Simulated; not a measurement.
# Electron bands of 1T-PtS₂ 3 layers in an electric field

1T-PtS₂ 3 layers, a = 3.568 Å in the plane. A PBE calculation by the program (a plane-wave cutoff of 420 eV and 18 × 18 × 1 k-points). The field stands at right angles to the layer. Each panel has its zero at its own valence-band top.

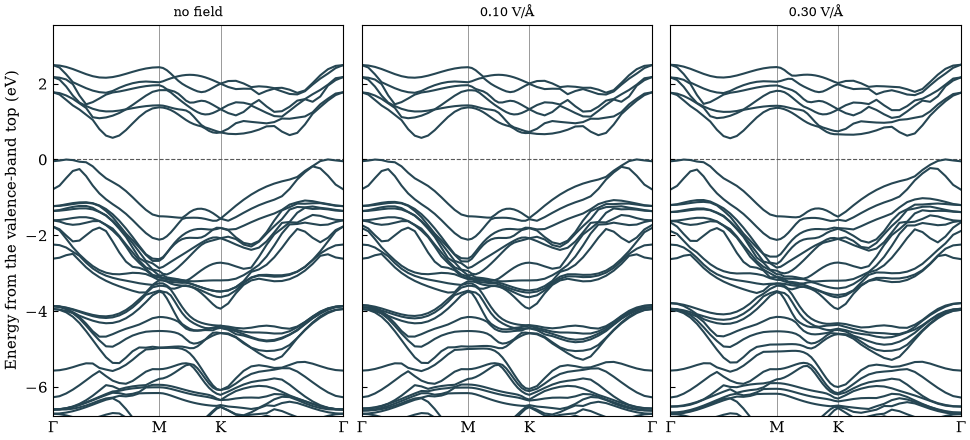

| field | gap on the path (eV) | smallest vertical gap (eV) | valence top | conduction bottom |
| --- | --- | --- | --- | --- |
| no field | 0.57 | 1.13 | between Γ and K (about 12 % of the way from Γ) | between M and Γ (about 44 % of the way from M) |
| 0.10 V/Å | 0.57 | 1.12 | between Γ and K (about 12 % of the way from Γ) | between M and Γ (about 44 % of the way from M) |
| 0.30 V/Å | 0.56 | 1.11 | between Γ and K (about 12 % of the way from Γ) | between M and Γ (about 44 % of the way from M) |

The gap on this path changes by less than 0.02 eV. Spin–orbit coupling is left out.

What the underlying runs cost (PBE-D3(BJ), PtS2, 9 atoms, k-mesh 18×18×1, cutoff 420 eV), all on 4 threads of AMD EPYC (Zen 3), shared host:

| run | runs | wall time |
| --- | --- | --- |
| SCF, bands and DOS | 1 | 58 s |
| SCF and bands | 2 | 61 to 64 s each |
